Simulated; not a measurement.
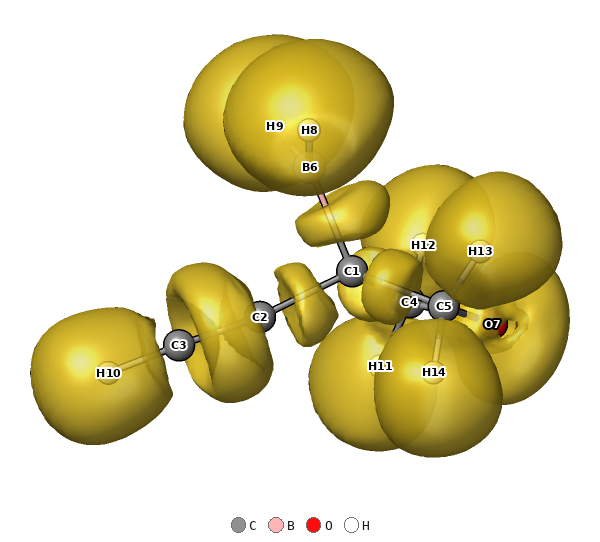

The picture shows: C₅H₇BO (SMILES BC1(C#C)COC1). Isosurface of the electron localisation function at 0.75 (yellow), seen at a tilt. Only the valence region is drawn (cores and ρ < 0.01 e/Å³ removed).

Geometry: B3LYP/def2-SVP.

The calculation used isolated molecule in a Gaussian basis; Kohn-Sham density functional theory, functional PBE0.

The calculation's input:

```
crystal:
  periodic: [false, false, false]
  atoms:
    - symbol: C
      position_ang: [-0.495077, -0.317565, 0.740803]
    - symbol: C
      position_ang: [0.547278, 0.607229, 1.159934]
    - symbol: C
      position_ang: [1.453723, 1.281203, 1.612154]
    - symbol: C
      position_ang: [-0.621301, -0.685030, -0.765228]
    - symbol: C
      position_ang: [-1.947648, 0.208725, 0.561368]
    - symbol: B
      position_ang: [-0.105400, -1.374158, 1.842264]
    - symbol: O
      position_ang: [-1.995357, -0.283302, -0.782277]
    - symbol: H
      position_ang: [-0.607742, -1.306086, 2.935801]
    - symbol: H
      position_ang: [0.730438, -2.207449, 1.597738]
    - symbol: H
      position_ang: [2.246598, 1.901405, 1.987120]
    - symbol: H
      position_ang: [0.008469, -0.080095, -1.442250]
    - symbol: H
      position_ang: [-0.490731, -1.754732, -1.006683]
    - symbol: H
      position_ang: [-2.707586, -0.260905, 1.210630]
    - symbol: H
      position_ang: [-2.050687, 1.307446, 0.617230]
basis:
  gaussian:
    orbitals: def2-SVPD
hamiltonian:
  xc: pbe0
output:
  forces: true
  orbitals: {seedname: orbitals}
```

Run with:

```sh
dft run input.yaml --threads 2 --pin off --max-ram 5220MiB --events-out events.jsonl --progress --plain --runs-dir runs
```

**Identify the bonds, lone pairs and shells in this picture.**

The surface consists of one region between bonded B–C atoms (shared pairs), four regions between bonded C–C atoms (shared pairs), seven regions around hydrogen nuclei and one region on O in which the atom's valence shell and bonds are merged.

Values along some short contacts:
C–C (1.22 Å): the ELF peaks at about 0.85 between the atoms (a short, multiple covalent bond). C–O (1.43 Å): the ELF peaks at about 0.90 between the atoms, as expected for a polar covalent bond.

Run time: the run behind this (14 atoms in its input) needed 4.2 s on 2 threads of Intel Xeon 6975P-C (Granite Rapids). The host was shared, and the program was a development build.
